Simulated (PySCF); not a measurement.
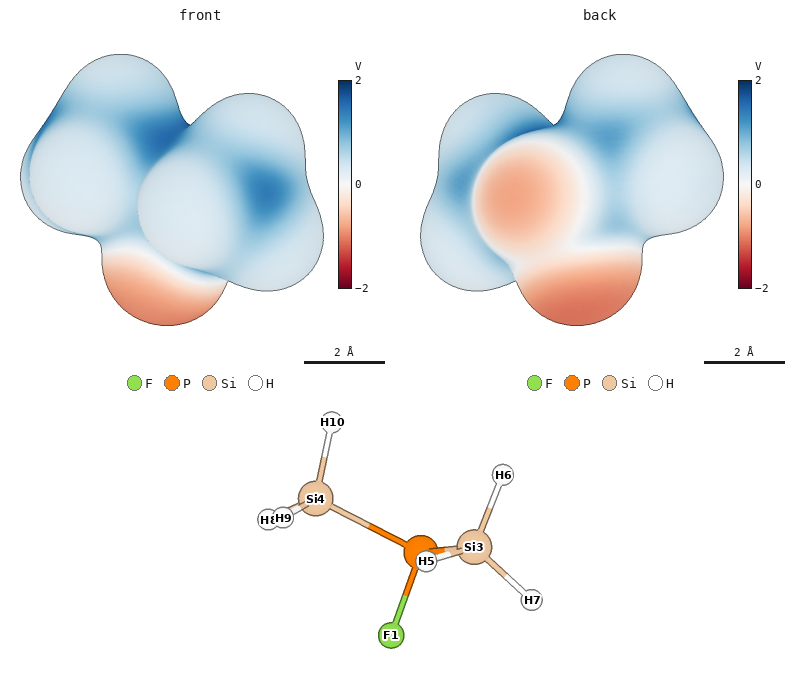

The picture shows: FH6PSi2 (SMILES FP([SiH3])[SiH3]). The molecular electrostatic potential painted on the density surface at 0.002 e/bohr³, seen from the front and from behind; the colour scale runs from red (negative) to blue (positive). The bare structure is drawn below in the same view.

Geometry: GFN2-xTB.

Theory: PySCF 2.14.0, PBE0/pcSseg-1, SCF density, gas phase, non-relativistic.

Input

```
{"job": {"kind": "nmr", "xc": "PBE0", "basis": "pcSseg-1"}, "charge": 0, "multiplicity": 1}
F      0.368803     1.070601    -1.836525
P     -0.058449    -0.401330    -1.200380
Si    -1.732352     0.349339     0.105030
Si     1.661188    -0.564411     0.242842
H     -1.314416     1.371248     1.068670
H     -2.227036    -0.834447     0.804566
H     -2.750808     0.898934    -0.788777
H      2.880761    -0.613610    -0.562552
H      1.748207     0.549318     1.191495
H      1.432984    -1.820987     0.953104
```

Launched as:

```sh
OMP_NUM_THREADS=1 python probes_run.py task.json out
```

Which sites attract a positive test charge, and which a negative one?

Answer. A positive charge is drawn to the negative regions and a negative charge to the positive ones. The most negative region (about −1.1 V, or −25 kcal/mol for a unit charge) lies over F1, the most positive (about +1.7 V, or +39 kcal/mol for a unit charge) over P2, Si3 and Si4.

What dipole moment does the calculation give?

Answer. Its dipole moment is 1.84 D.

Timing: the PBE0/pcSseg-1 NMR shielding run behind this (10 atoms in its input) took 13 s on one thread of Arm Neoverse V1, with a peak memory of 0.56 GiB. The host was shared, so the time is rough.
